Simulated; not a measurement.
# Sb5O: what a guessed cell relaxes into, part 2 of 2

Where does this trial cell of Sb5O go when cell and atoms are let free?

DFT PBE, scalar-relativistic, plane waves, PAW.

## Step 3: Full relaxation

Contents of input.yaml:

```yaml
crystal:
  lattice:
    - [0.0, 4.26339799, 4.26339799]
    - [4.26339799, 0.0, 4.26339799]
    - [4.26339799, 4.26339799, 0.0]
  atoms:
    - { symbol: Sb, position: [0.375, 0.375, 0.875] }
    - { symbol: Sb, position: [0.375, 0.875, 0.375] }
    - { symbol: Sb, position: [0.875, 0.375, 0.375] }
    - { symbol: Sb, position: [0.375, 0.375, 0.375] }
    - { symbol: Sb, position: [0.75, 0.75, 0.75] }
    - { symbol: O, position: [0.0, 0.0, 0.0] }
basis:
  ecutwfc: 420
kpoints:
  mp_grid: { grid: [8, 8, 8] }
hamiltonian:
  xc: pbe
scf:
  occupations: { method: gaussian, width: 0.1 }
output:
  forces: true
  stress: true
  eigenvalues: true
relax:
  adjacent_minimum: "off"
  f_tol: 0.01
  max_steps: 80
  cell: { stress_tol: 0.05 }
```

The run is started by

```sh
> dft run input.yaml --threads 1 --pin off --max-ram 2560MiB --backend cpu --events-out ev --progress --plain --runs-dir out
```

Output:

```text
Warning: RAYON_NUM_THREADS=1 ignored (pool sized by the plan → 1); use --threads N
Engine: dft, x86_64-unknown-linux-gnu
Pseudopotentials: kind: paw
Pseudopotential: Sb, paw, valence charge 15, recommended cutoff 420 eV (normal), Sb.paw
Pseudopotential: O, paw, valence charge 6, recommended cutoff 420 eV (normal), O.paw
Functional definition: PBE
  parameter kappa = 0.804
  parameter beta = 0.06672455060314922
  exchange = pbe_x(kappa = kappa, mu = beta*pi^2/3)
  correlation = pbe_c(beta = beta)
Crystal: 6 atoms, lattice volume = 154.988 Å³
Basis set: ecut = 420 eV, 3071 PW (Γ), exchange–correlation on 90×90×90 points (8 copies of the dense FFT grid, shifted against one another)
Bands: 49, of which v1, the nominal top of the filled ones, is band 41 counted from 1 (40 counted from 0)
Symmetry: 24 space group operations
Space group: F-43m (ITA 216), of the structure as read, at distance tolerance 5.4e-5 Å
k-points: 29 of 512 (time reversal used)
Non-local potential: Sb, projectors of the file, l = 0: 2, l = 1: 2, l = 2: 2, l = 3: 2
Non-local potential: O, projectors of the file, l = 0: 2, l = 1: 2, l = 2: 1
PAW form: soft (Blöchl's): semilocal exchange-correlation on the pseudo side does not see the compensation charge
PAW one-centre angular grid: Sb, 590 points (default); XC on 64 Gauss nodes
PAW one-centre angular grid: O, 110 points (default); XC on 64 Gauss nodes
Initial density: superposition of atomic densities (neutral atoms: chi_scale 0, normalization atom), corrected by the library's trained network
Initial wavefunctions: pseudopotential atomic-orbital guess
Functional: x = pbe(κ = 0.804, μ = 0.2195149727645171), c = pbe(β = 0.06672455060314922)
SCF iter   1: F=—  HF=-32983.391516 eV  |F-HF|=—  |Δ(HF+E_count)|=         —  Δρ=1.22e-2  dr2=4.45e-1  ethr=1.77e-3  ⟨swp⟩=9.2  Hψ=6025  notcnv=0
preconditioner: auto → Kerker (q_TF=auto, 2.449 Å⁻¹)  [metal: Δε(μ)=0.006 eV  Ē_g=7.745 eV  σ=0.100 eV  W_gap=0.04  n_scr=50 (ndim 8)  ℏωp=16.6 eV  f_vac=0.000  D(μ)=6.67/eV (n_scr^D=58)]
SCF iter   2: F=—  HF=-32983.370312 eV  |F-HF|=—  |Δ(HF+E_count)|=   2.12e-2  Δρ=5.31e-3  dr2=9.44e-2  ethr=5.49e-4  ⟨swp⟩=1.0  Hψ=1653  notcnv=0
SCF iter   3: F=—  HF=-32983.364520 eV  |F-HF|=—  |Δ(HF+E_count)|=   5.79e-3  Δρ=9.37e-4  dr2=1.87e-3  ethr=1.16e-4  ⟨swp⟩=1.0  Hψ=1362  notcnv=0
SCF iter   4: F=—  HF=-32983.364315 eV  |F-HF|=—  |Δ(HF+E_count)|=   2.05e-4  Δρ=3.31e-4  dr2=3.36e-4  ethr=2.31e-6  ⟨swp⟩=3.0  Hψ=2595  notcnv=0
SCF iter   5: F=—  HF=-32983.364293 eV  |F-HF|=—  |Δ(HF+E_count)|=   2.25e-5  Δρ=1.06e-4  dr2=4.06e-5  ethr=4.15e-7  ⟨swp⟩=2.0  Hψ=1478  notcnv=0
SCF iter   6: F=—  HF=-32983.364348 eV  |F-HF|=—  |Δ(HF+E_count)|=   5.48e-5  Δρ=3.12e-5  dr2=2.52e-6  ethr=5.01e-8  ⟨swp⟩=2.4  Hψ=2157  notcnv=0
SCF iter   7: F=—  HF=-32983.364348 eV  |F-HF|=—  |Δ(HF+E_count)|=   7.99e-8  Δρ=1.16e-5  dr2=2.49e-7  ethr=3.11e-9  ⟨swp⟩=3.0  Hψ=2657  notcnv=0
SCF iter   8: F=-32983.364348 eV  HF=-32983.364348 eV  |F-HF|=1.19e-8  |Δ(HF+E_count)|=   1.40e-8  Δρ=3.80e-6  dr2=2.40e-8  ethr=1.23e-10  ⟨swp⟩=9.5  Hψ=5711  notcnv=0
SCF 1 converged in 8 iterations: F = -32983.364348 eV  dr2 = 2.40e-8
relax step   1: F+E_penalty+E_count = -32983.36434753 eV  Δ(F+E_penalty+E_count) = +0.000e0 eV  max|allowed force component| = 1.859e-1 eV/Å  Δτ_max = 0.0000 Å  P = +1.815 GPa  Ω = 154.988 Å³  (8 SCF iters, dr2 threshold 1.00e-7 eV, accepted)
Crystal: 6 atoms, lattice volume = 163.238 Å³
Basis set: ecut = 420 eV, 3143 PW (Γ), exchange–correlation on 90×90×90 points (8 copies of the dense FFT grid, shifted against one another)
Initial density: handed on by an earlier stage of this run
Initial wavefunctions: those handed on with the density
iter 1 solved again at ethr=2.28e-4 eV; its pass at ethr=3.10e-3 eV (dr2=1.85e-1 eV) is discarded
SCF iter   1: F=—  HF=-32983.405108 eV  |F-HF|=—  |Δ(HF+E_count)|=         —  Δρ=7.62e-3  dr2=1.82e-1  ethr=2.28e-4  ⟨swp⟩=1.1  Hψ=6784  notcnv=0
preconditioner: auto → Kerker (q_TF=auto, 2.428 Å⁻¹)  [metal: Δε(μ)=0.002 eV  Ē_g=7.479 eV  σ=0.100 eV  W_gap=0.01  n_scr=50 (ndim 8)  ℏωp=16.2 eV  f_vac=0.000  D(μ)=6.96/eV (n_scr^D=58)]
SCF iter   2: F=—  HF=-32983.397431 eV  |F-HF|=—  |Δ(HF+E_count)|=   7.68e-3  Δρ=3.54e-3  dr2=4.37e-2  ethr=2.25e-4  ⟨swp⟩=1.0  Hψ=1421  notcnv=0
SCF iter   3: F=—  HF=-32983.394463 eV  |F-HF|=—  |Δ(HF+E_count)|=   2.97e-3  Δρ=6.50e-4  dr2=1.38e-3  ethr=5.40e-5  ⟨swp⟩=1.0  Hψ=1421  notcnv=0
SCF iter   4: F=—  HF=-32983.394438 eV  |F-HF|=—  |Δ(HF+E_count)|=   2.52e-5  Δρ=2.08e-4  dr2=1.37e-4  ethr=1.70e-6  ⟨swp⟩=2.0  Hψ=1727  notcnv=0
SCF iter   5: F=—  HF=-32983.394476 eV  |F-HF|=—  |Δ(HF+E_count)|=   3.81e-5  Δρ=5.71e-5  dr2=1.37e-5  ethr=1.69e-7  ⟨swp⟩=1.0  Hψ=1421  notcnv=0
SCF iter   6: F=—  HF=-32983.394477 eV  |F-HF|=—  |Δ(HF+E_count)|=   4.45e-7  Δρ=3.43e-5  dr2=2.44e-6  ethr=1.69e-8  ⟨swp⟩=2.1  Hψ=1698  notcnv=0
SCF iter   7: F=-32983.394477 eV  HF=-32983.394477 eV  |F-HF|=3.09e-8  |Δ(HF+E_count)|=   3.43e-8  Δρ=7.04e-6  dr2=1.12e-7  ethr=7.41e-10  ⟨swp⟩=6.9  Hψ=5538  notcnv=0
SCF 2 converged in 7 iterations: F = -32983.394477 eV  dr2 = 1.12e-7
relax step   2: F+E_penalty+E_count = -32983.39447684 eV  Δ(F+E_penalty+E_count) = -3.013e-2 eV  max|allowed force component| = 2.992e-2 eV/Å  Δτ_max = 0.0385 Å  P = -0.908 GPa  Ω = 163.238 Å³  energy of the carried Pulay correction = -5.463e-3 eV  (7 SCF iters, dr2 threshold 6.00e-7 eV, accepted)
Crystal: 6 atoms, lattice volume = 160.505 Å³
Basis set: ecut = 420 eV, 3119 PW (Γ), exchange–correlation on 90×90×90 points (8 copies of the dense FFT grid, shifted against one another)
iter 1 solved again at ethr=2.21e-5 eV; its pass at ethr=3.10e-3 eV (dr2=1.79e-2 eV) is discarded
SCF iter   1: F=—  HF=-32983.406658 eV  |F-HF|=—  |Δ(HF+E_count)|=         —  Δρ=2.30e-3  dr2=1.61e-2  ethr=2.21e-5  ⟨swp⟩=2.0  Hψ=6522  notcnv=0
preconditioner: auto → Kerker (q_TF=auto, 2.434 Å⁻¹)  [metal: Δε(μ)=0.023 eV  Ē_g=7.545 eV  σ=0.100 eV  W_gap=0.13  n_scr=50 (ndim 8)  ℏωp=16.3 eV  f_vac=0.000  D(μ)=7.46/eV (n_scr^D=58)]
SCF iter   2: F=—  HF=-32983.406060 eV  |F-HF|=—  |Δ(HF+E_count)|=   5.98e-4  Δρ=1.09e-3  dr2=3.81e-3  ethr=1.99e-5  ⟨swp⟩=1.0  Hψ=1421  notcnv=0
SCF iter   3: F=—  HF=-32983.405853 eV  |F-HF|=—  |Δ(HF+E_count)|=   2.07e-4  Δρ=1.11e-4  dr2=4.78e-5  ethr=4.70e-6  ⟨swp⟩=1.0  Hψ=1421  notcnv=0
SCF iter   4: F=—  HF=-32983.405908 eV  |F-HF|=—  |Δ(HF+E_count)|=   5.51e-5  Δρ=4.00e-5  dr2=3.10e-6  ethr=5.90e-8  ⟨swp⟩=2.0  Hψ=1880  notcnv=0
iter 5 did not close the SCF: its close was put off for the readings that it lacked (scf_convergence_deferred on its scf_iter line)
SCF iter   5: F=-32983.405908 eV  HF=-32983.405908 eV  |F-HF|=1.47e-8  |Δ(HF+E_count)|=   1.77e-7  Δρ=1.41e-5  dr2=4.25e-7  ethr=3.83e-9  ⟨swp⟩=2.1  Hψ=2620  notcnv=0
SCF iter   6: F=-32983.405908 eV  HF=-32983.405908 eV  |F-HF|=9.95e-9  |Δ(HF+E_count)|=   6.13e-8  Δρ=3.54e-6  dr2=4.38e-8  ethr=5.24e-10  ⟨swp⟩=3.9  Hψ=5224  notcnv=0
SCF 3 converged in 6 iterations: F = -32983.405908 eV  dr2 = 4.38e-8
relax step   3: F+E_penalty+E_count = -32983.40590801 eV  Δ(F+E_penalty+E_count) = -1.143e-2 eV  max|allowed force component| = 1.129e-2 eV/Å  Δτ_max = 0.0067 Å  P = -0.092 GPa  Ω = 160.505 Å³  energy of the carried Pulay correction = -3.685e-3 eV  (6 SCF iters, dr2 threshold 6.00e-7 eV, accepted)
Crystal: 6 atoms, lattice volume = 160.157 Å³
iter 1 solved again at ethr=4.86e-7 eV; its pass at ethr=3.10e-3 eV (dr2=3.94e-4 eV) is discarded
SCF iter   1: F=—  HF=-32983.406307 eV  |F-HF|=—  |Δ(HF+E_count)|=         —  Δρ=3.44e-4  dr2=3.70e-4  ethr=4.86e-7  ⟨swp⟩=2.9  Hψ=6373  notcnv=0
preconditioner: auto → Kerker (q_TF=auto, 2.435 Å⁻¹)  [metal: Δε(μ)=0.024 eV  Ē_g=7.558 eV  σ=0.100 eV  W_gap=0.13  n_scr=50 (ndim 8)  ℏωp=16.3 eV  f_vac=0.000  D(μ)=7.32/eV (n_scr^D=58)]
SCF iter   2: F=—  HF=-32983.406296 eV  |F-HF|=—  |Δ(HF+E_count)|=   1.19e-5  Δρ=1.66e-4  dr2=9.45e-5  ethr=4.57e-7  ⟨swp⟩=1.0  Hψ=1421  notcnv=0
SCF iter   3: F=—  HF=-32983.406285 eV  |F-HF|=—  |Δ(HF+E_count)|=   1.10e-5  Δρ=2.37e-5  dr2=2.42e-6  ethr=1.17e-7  ⟨swp⟩=1.0  Hψ=1421  notcnv=0
SCF iter   4: F=—  HF=-32983.406316 eV  |F-HF|=—  |Δ(HF+E_count)|=   3.14e-5  Δρ=7.45e-6  dr2=9.71e-8  ethr=2.99e-9  ⟨swp⟩=2.1  Hψ=1901  notcnv=0
iter 5 did not close the SCF: its close was put off for the readings that it lacked (scf_convergence_deferred on its scf_iter line)
SCF iter   5: F=-32983.406316 eV  HF=-32983.406316 eV  |F-HF|=1.03e-9  |Δ(HF+E_count)|=   2.51e-8  Δρ=2.81e-6  dr2=1.82e-8  ethr=1.20e-10  ⟨swp⟩=2.0  Hψ=2455  notcnv=0
SCF iter   6: F=-32983.406316 eV  HF=-32983.406316 eV  |F-HF|=2.55e-10  |Δ(HF+E_count)|=   2.45e-9  Δρ=6.97e-7  dr2=1.59e-9  ethr=2.25e-11  ⟨swp⟩=3.0  Hψ=4748  notcnv=0
SCF 4 converged in 6 iterations: F = -32983.406316 eV  dr2 = 1.59e-9
relax step   4: F+E_penalty+E_count = -32983.40631594 eV  Δ(F+E_penalty+E_count) = -4.079e-4 eV  max|allowed force component| = 4.879e-4 eV/Å  Δτ_max = 0.0023 Å  P = +0.007 GPa  Ω = 160.157 Å³  energy of the carried Pulay correction = -3.456e-3 eV  (6 SCF iters, dr2 threshold 2.13e-8 eV, accepted)
Initial wavefunctions: pseudopotential atomic-orbital guess (no wavefunctions were taken with the density)
iter 1 solved again at ethr=8.50e-7 eV; its pass at ethr=3.10e-3 eV (dr2=6.89e-4 eV) is discarded
SCF iter   1: F=—  HF=-32983.410092 eV  |F-HF|=—  |Δ(HF+E_count)|=         —  Δρ=1.37e-4  dr2=1.15e-5  ethr=8.50e-7  ⟨swp⟩=3.0  Hψ=9186  notcnv=0
preconditioner: auto → Kerker (q_TF=auto, 2.435 Å⁻¹)  [metal: Δε(μ)=0.023 eV  Ē_g=7.558 eV  σ=0.100 eV  W_gap=0.13  n_scr=50 (ndim 8)  ℏωp=16.3 eV  f_vac=0.000  D(μ)=7.29/eV (n_scr^D=58)]
SCF iter   2: F=—  HF=-32983.410125 eV  |F-HF|=—  |Δ(HF+E_count)|=   3.28e-5  Δρ=6.54e-5  dr2=2.07e-6  ethr=1.42e-8  ⟨swp⟩=2.0  Hψ=1867  notcnv=0
SCF iter   3: F=—  HF=-32983.410178 eV  |F-HF|=—  |Δ(HF+E_count)|=   5.29e-5  Δρ=5.09e-6  dr2=9.58e-9  ethr=2.55e-9  ⟨swp⟩=2.0  Hψ=1876  notcnv=0
SCF iter   4: F=—  HF=-32983.410178 eV  |F-HF|=—  |Δ(HF+E_count)|=   6.87e-8  Δρ=9.44e-7  dr2=1.01e-9  ethr=1.18e-11  ⟨swp⟩=2.1  Hψ=2582  notcnv=0
SCF iter   5: F=—  HF=-32983.410178 eV  |F-HF|=—  |Δ(HF+E_count)|=  2.04e-10  Δρ=2.46e-7  dr2=1.40e-10  ethr=1.24e-12  ⟨swp⟩=2.0  Hψ=1873  notcnv=0
SCF iter   6: F=-32983.410178 eV  HF=-32983.410178 eV  |F-HF|=7.28e-12  |Δ(HF+E_count)|=  2.91e-11  Δρ=7.23e-8  dr2=1.26e-11  ethr=1.00e-12  ⟨swp⟩=5.9  Hψ=5083  notcnv=0
SCF 5 converged in 6 iterations: F = -32983.410178 eV  dr2 = 1.26e-11
relax step   5: F+E_penalty+E_count = -32983.41017768 eV  Δ(F+E_penalty+E_count) = -3.862e-3 eV  max|allowed force component| = 5.464e-4 eV/Å  Δτ_max = 0.0000 Å  P = +0.031 GPa  Ω = 160.157 Å³  stress off target by 3.12e-2 GPa  SCF on the basis re-selected at this cell (its energy is not comparable with the rows above)  (6 SCF iters)
basis re-selected at this cell: Δ(F+E_penalty+E_count) = -3.862e-3 eV, ΔP = +0.024 GPa vs the last step (what re-selecting the basis moved, of the pressure what is left beyond the Pulay correction that the steps carried, after the strain that the cell walked since its last selection, with what the two solves' SCF thresholds leave and, on support functions, any second-order correction that the steps lacked; it is no measure of the basis error at this ecutwfc). This SCF's stress stands 3.12e-2 GPa from its target on what of the cell is left free (relax.cell.stress_tol is 5.00e-2 GPa) and its largest allowed force component is 5.46e-4 eV/Å (relax.f_tol is 1.00e-2 eV/Å): within both
SCF converged after 6 iterations
Free energy (F): -32983.410178 eV
Harris-Foulkes:  -32983.410178 eV  (|F-HF|=7.28e-12)
Internal energy: -32983.373705 eV  (E = F + TS)
E sigma→0 (E₀):  -32983.391942 eV
Entropy (-TS):   -0.036472 eV (-6.079 meV/atom)
Fermi energy:    9.186680 eV
--- Per-component energies (eV) ---
  E_band       = -885.709755
  E_kinetic    = 1199.131700
  E_local      = -8350.379829  (includes V_loc(G=0)·N_el)
  E_nonlocal   = 1856.206633
  E_hartree    = 3738.731472
  E_xc         = -762.653439
  E_vxc        = -570.560009  (∫ρ·V_xc dr)
  E_paw        = -23028.618296  (= ΣΔE_a)
  E_vpaw       = -2497.573707  (= ΣTr[D̂ρ^β])
  E_aug_tail   = 0.002243  (compensation charges beyond the density's cutoff)
  E_ewald      = -7635.794189
  E_smearing   = -0.036472  (= −TS)
  E_closure    = 0.000000  (closes the sum)
  Σ components = -32983.410178   (vs F -32983.410178, Δ=0.00e0)
--- Forces (eV/Å), atoms counted from 1 ---
  atom   1  Sb     0.00054638     0.00054638    -0.00054638
  atom   2  Sb     0.00054638    -0.00054638     0.00054638
  atom   3  Sb    -0.00054638     0.00054638     0.00054638
  atom   4  Sb    -0.00054638    -0.00054638    -0.00054638
  atom   5  Sb     0.00000000    -0.00000000    -0.00000000
  atom   6  O      0.00000000     0.00000000     0.00000000
  max |Σ_I F_I| component: 5.42e-17 eV/Å
--- Stress (GPa, compression-positive) ---
        0.031250       0.000000       0.000000
        0.000000       0.031250       0.000000
        0.000000       0.000000       0.031250
  P = ⅓ Tr σ = 0.0312 GPa (0.312 kbar)
--- Band table (eV; the first three rows and the last of 29) ---
  k-point 0: bands = ["-20.2791", "-20.2296", "-20.2296", "-20.2287", "-20.2287", "-20.2287", "-20.2201", "-20.2201", "-20.2177", "-20.2177", "-20.2177", "-20.1265", "-20.1265", "-20.1265", "-20.0812", "-20.0812", "-20.0812", "-20.0736", "-20.0736", "-20.0541", "-20.0541", "-20.0541", "-19.9980", "-19.9980", "-19.9980", "-5.9873", "-3.5152", "0.7478", "1.4447", "1.4447", "1.4447", "2.6107", "4.8133", "4.8133", "4.8133", "6.9241", "6.9241", "7.8456", "7.8456", "7.8456", "9.8097", "9.8097", "9.8097", "13.2839", "13.2839", "13.2839", "13.8481", "14.7686", "14.7686"]
  k-point 1: bands = ["-20.2740", "-20.2287", "-20.2287", "-20.2272", "-20.2255", "-20.2255", "-20.2197", "-20.2197", "-20.2173", "-20.2142", "-20.2142", "-20.1263", "-20.1248", "-20.1248", "-20.0824", "-20.0824", "-20.0813", "-20.0747", "-20.0747", "-20.0613", "-20.0549", "-20.0549", "-20.0050", "-20.0050", "-19.9980", "-5.9827", "-3.4472", "0.4628", "1.0851", "1.4001", "1.4001", "3.0934", "4.9246", "4.9246", "5.1844", "6.7336", "6.7336", "8.0077", "8.2016", "8.2016", "9.5027", "9.8337", "9.8337", "12.7204", "12.7204", "13.3066", "13.8363", "14.4055", "14.6529"]
  k-point 2: bands = ["-20.2622", "-20.2273", "-20.2273", "-20.2241", "-20.2236", "-20.2236", "-20.2196", "-20.2196", "-20.2127", "-20.1951", "-20.1951", "-20.1258", "-20.1199", "-20.1199", "-20.0870", "-20.0870", "-20.0813", "-20.0813", "-20.0764", "-20.0764", "-20.0589", "-20.0589", "-20.0228", "-20.0228", "-19.9980", "-5.9719", "-3.2489", "-0.3203", "0.8578", "1.3018", "1.3018", "3.6906", "5.1125", "5.1125", "6.2093", "6.6945", "6.6945", "8.4039", "8.7334", "8.7334", "8.8895", "9.8705", "9.8705", "11.6978", "11.6978", "12.6045", "13.3631", "14.5519", "14.5519"]
  k-point 28: bands = ["-20.2280", "-20.2243", "-20.2237", "-20.2235", "-20.2222", "-20.2051", "-20.2049", "-20.2048", "-20.1948", "-20.1524", "-20.1427", "-20.1279", "-20.1225", "-20.1106", "-20.1106", "-20.1047", "-20.1022", "-20.0907", "-20.0863", "-20.0794", "-20.0782", "-20.0626", "-20.0580", "-20.0462", "-20.0430", "-5.9506", "-2.1486", "-1.8207", "-0.4120", "0.8093", "1.5726", "5.0649", "5.4786", "6.6448", "7.5920", "7.7916", "7.9829", "8.0701", "8.1841", "8.6677", "9.1849", "9.6536", "9.8013", "10.9113", "11.2916", "11.5127", "11.7563", "12.2117", "12.2696"]
--- Relaxed structure (4 steps of the walk, 4 accepted, 1 SCFs on fresh bases) ---
  F+E_penalty+E_count = -32983.41017768 eV   max|allowed force component| = 5.464e-4 eV/Å   (the final SCF, on the basis selected at the relaxed cell)
  cell:  # Å, volume = 160.1572 Å³
    - [-1.7069496310200222e-33, 4.310279756118447, 4.310279756118447]
    - [4.310279756118447, 6.254569170379337e-33, 4.310279756118447]
    - [4.310279756118447, 4.310279756118447, 1.948979802582563e-33]
  atoms:
    - { symbol: Sb, position: [0.37300378060071765, 0.37300378060071765, 0.8809886581978468] }
    - { symbol: Sb, position: [0.37300378060071765, 0.8809886581978468, 0.3730037806007176] }
    - { symbol: Sb, position: [0.8809886581978468, 0.37300378060071765, 0.3730037806007176] }
    - { symbol: Sb, position: [0.37300378060071765, 0.37300378060071765, 0.37300378060071765] }
    - { symbol: Sb, position: [0.75, 0.75, 0.75] }
    - { symbol: O, position: [2.5430470601818476e-20, -4.2384117669697754e-20, -2.458278824842524e-19] }
```

Wall time 64 s (1 thread of Intel Xeon Platinum 8488C (Sapphire Rapids), shared host); peak memory 0.55 GiB.

Step by step:

```csv
step,E - E(step 1) (eV/cell),largest force component (eV/Å),pressure (GPa),volume (Å³)
1,0.0000,0.1859,1.81,154.99
2,-0.0301,0.0299,-0.91,163.24
3,-0.0416,0.0113,-0.09,160.51
4,-0.0420,0.0005,0.01,160.16
5,-0.0458,0.0005,0.03,160.16
```

Step 1 is the start. Step 5 repeats the geometry before it on a plane-wave basis chosen anew for that cell, so its energy need not be comparable with the rows above.

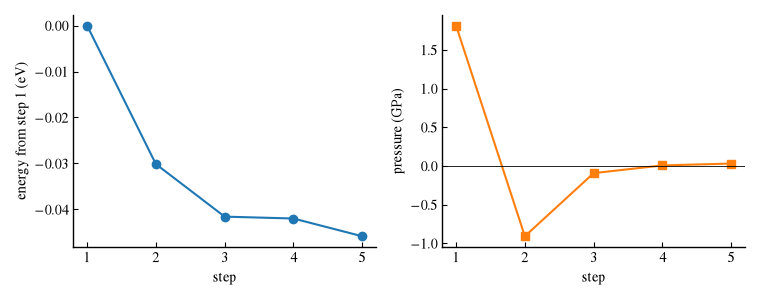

Energy and pressure along the relaxation.

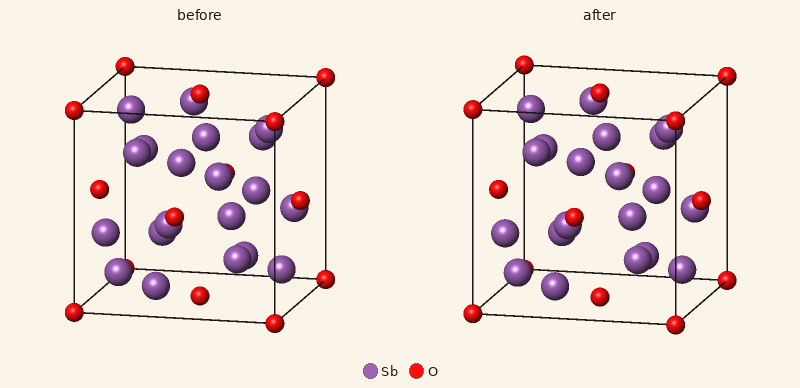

Before and after, at one scale. The change is too small to see at this scale.

Lengths and angles in the start's conventional setting:

|  | before | after | change |
| --- | --- | --- | --- |
| a (Å) | 8.527 | 8.621 | +1.1 % |
| b (Å) | 8.527 | 8.621 | +1.1 % |
| c (Å) | 8.527 | 8.621 | +1.1 % |
| volume (Å³/atom) | 25.83 | 26.69 | +3.3 % |
| shortest distance (Å) | 3.015 | 2.999 | -0.5 % |
| space group (0.01 Å) | F-43m | F-43m | same |

The run keeps the 24 symmetry operations of the start, so it could not have lowered the symmetry.

## Step 4: Outcome

The summary covers parts 1 to 2. Changes of volume or cell count from the first structure of part 1.

| quantity | value |
| --- | --- |
| symmetry at the end (tolerance 0.05 Å) | space group F-43m (No. 216) |
| conventional cell | a = 8.621 Å, b = 8.621 Å, c = 8.621 Å, α = 90.00°, β = 90.00°, γ = 90.00° |
| volume | 26.69 Å³/atom |
| energy over the elements (uncorrected; H, N, O, F and Cl as molecules) | +0.67 eV/atom |
| gap on the mesh | none (metal) |

The space group F-43m (No. 216) is kept, and the volume per atom grows by 3.3 % from the first guess. With a positive formation energy it can't be a ground state. No finished test with a distortion of lower symmetry is shown, so the end may be a saddle point. Spin-orbit coupling is left out for Sb. Spin polarisation is off in the runs that give these values; a magnetic solution could lie lower.
